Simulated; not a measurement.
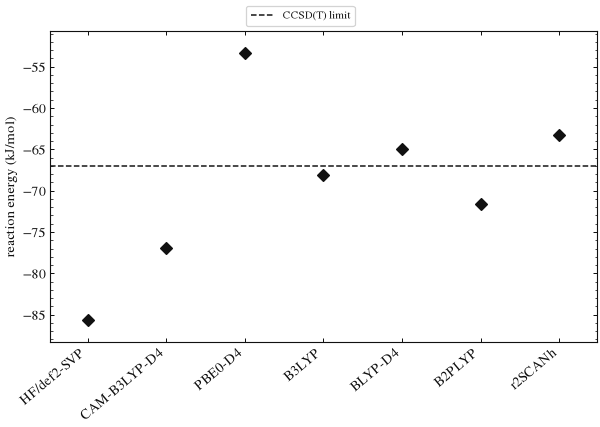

Electronic reaction energy of SiSbNH₆ ([NH2][SbH][SiH3]) + SiHOBr (O[Si]Br) [singlet] → Si₂H₃OBr ([SiH3]O[Si]Br) [singlet] + SbNH₄ ([NH2][SbH2]) (SMILES in brackets) at several levels (functionals in def2-TZVPP unless a basis is named), isolated molecules at PBE0-D4 triple-zeta geometries, minima by their frequencies, no zero-point or thermal terms. The line is frozen-core CCSD(T) at the basis limit (MP2 extrapolated from triple and quadruple zeta, plus CCSD(T) less MP2 in a smaller set). B2PLYP holds a correlation term that converges slowly with the basis, so part of the distance to the limit is basis error. No dispersion term is added to B3LYP, B2PLYP and r2SCANh. The distance of HF/def2-SVP to the limit includes basis error. Core potentials past Kr. The limit lies 5.0 kJ/mol from CCSD(T)/def2-TZVPP, so the line itself is uncertain by a part of that.

### What do zero-point energy and temperature add?

Zero-point change −5.2 kJ/mol; at 298.15 K and 1 bar the CCSD(T) limit plus thermal terms gives an enthalpy of reaction of −72.8 and a free energy of −71.9 kJ/mol (harmonic PBE0-D4 modes, ideal gas).

### Give the values.

```
        level  kJ/mol  less CCSD(T) limit
  HF/def2-SVP   −85.7               −18.6
 CAM-B3LYP-D4   −77.0                −9.9
      PBE0-D4   −53.3                13.7
        B3LYP   −68.1                −1.1
      BLYP-D4   −65.0                 2.1
       B2PLYP   −71.6                −4.5
      r2SCANh   −63.2                 3.8
CCSD(T) limit   −67.1                 0.0
```

Known limits of this run: no scalar relativity up to krypton; outer-core shells are correlated without core-valence functions, which makes the correlated values less sure; spin-orbit coupling is left out, and with Sb it can shift these values; one conformer of each flexible molecule.
